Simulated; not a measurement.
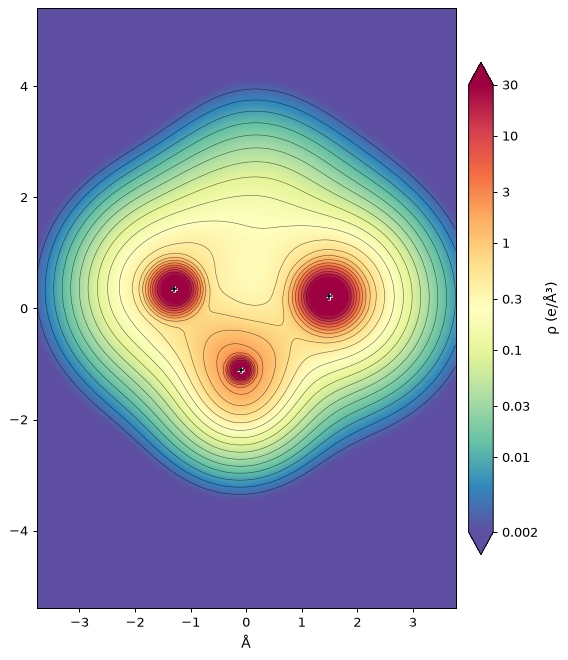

The electron density on a plane through atoms (crosses mark nuclei in the plane).

Theory: isolated molecule in a Gaussian basis; Kohn-Sham density functional theory, functional PBE0.

Candidates:
A. CH5AlGeSi
B. CH3ClSn (triplet)
C. C3H10OSi

### Which system is this?

Candidate A: CH5AlGeSi on the plane of atoms C1, Si4 and Ge3, which holds C, Ge and Si. C–Si (1.88 Å): ρ is about 0.89 e/Å³ halfway. C–Ge (2.07 Å): ρ at the midpoint is about 0.68 e/Å³.

Timing: 3 timed runs behind this (inputs of 6 to 15 atoms) took 11 to 17 s of wall time each, on 2 threads of Intel Xeon at 2.5 GHz (Skylake/Cascade Lake). The hosts were shared with other jobs. The program was a development build.
